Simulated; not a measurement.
# States layer by layer in S/Cu(100)

The density of states of S/Cu(100), projected onto the atoms of each layer (PBE, 6 × 6 k-points in the plane). Symbols along the top name the layers, the dashed line is the Fermi level. The brightest or darkest 1 % of values share one colour.

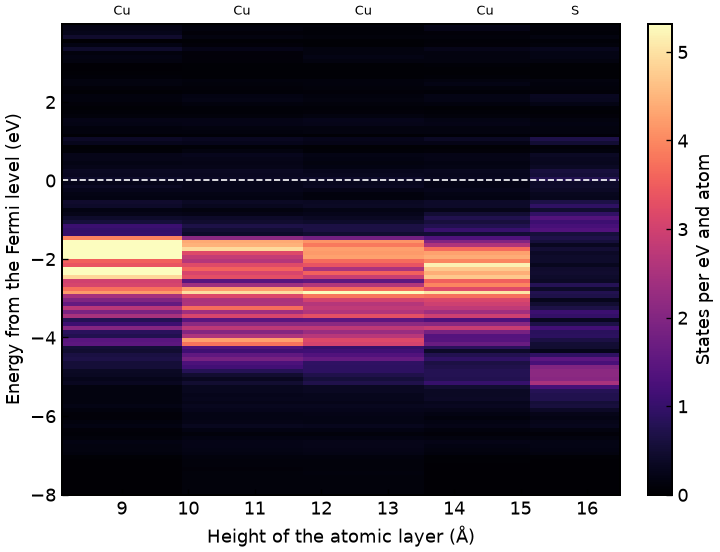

Within 1 eV of the Fermi level the S layer at 15.8 Å (one atom a cell, where full layers have four) has the most states, 0.51 per eV and atom, and the Cu layer at 12.6 Å the fewest, 0.23. There is one S atom to 26.1 Å² of surface. S sits on the upper face alone, in hollows; whether it would rather sit elsewhere isn't told here. The lower face is bare.

Values given without a source come from calculations.

Cost of the run (relaxation of atoms and DOS, PBE, Cu16S, 17 atoms, k-mesh 6×6×1, cutoff 420 eV): 3.9 min of wall time on 4 threads of Arm Neoverse V1, shared host.
